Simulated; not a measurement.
# Relaxation around Mg on the B site in BP

Mg on the B site in BP, a crystal with space group F4̄3m: neutral, in a supercell of 64 atoms whose total spin moment was set to 1 μB. The atoms were relaxed with r²SCAN.

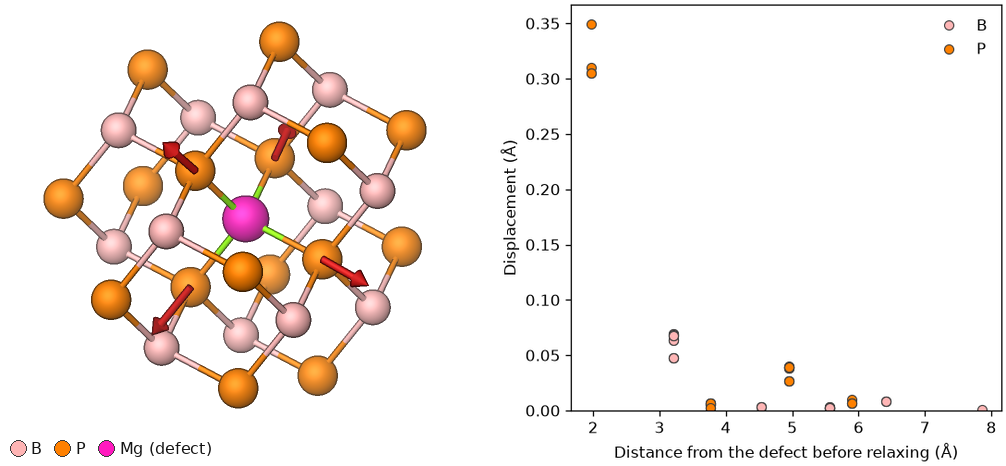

Left: the surroundings of the defect before relaxing, with arrows 4 times as long as the displacements. Right: how far each other atom moves.

The nearest neighbours of the Mg atom are four P. Their distance from it grows from 1.96 to 2.28 Å on average. The largest displacement of another atom is 0.35 Å; beyond 4.5 Å, half the shortest distance between a defect and its periodic image, no atom moves by more than 0.04 Å.

Run time: 3.2 min on 4 threads of Arm Neoverse V1, shared host (relaxation of atoms, r2SCAN, spin-polarised, MgB31P32, 64 atoms, k-mesh 1×1×1, cutoff 500 eV).
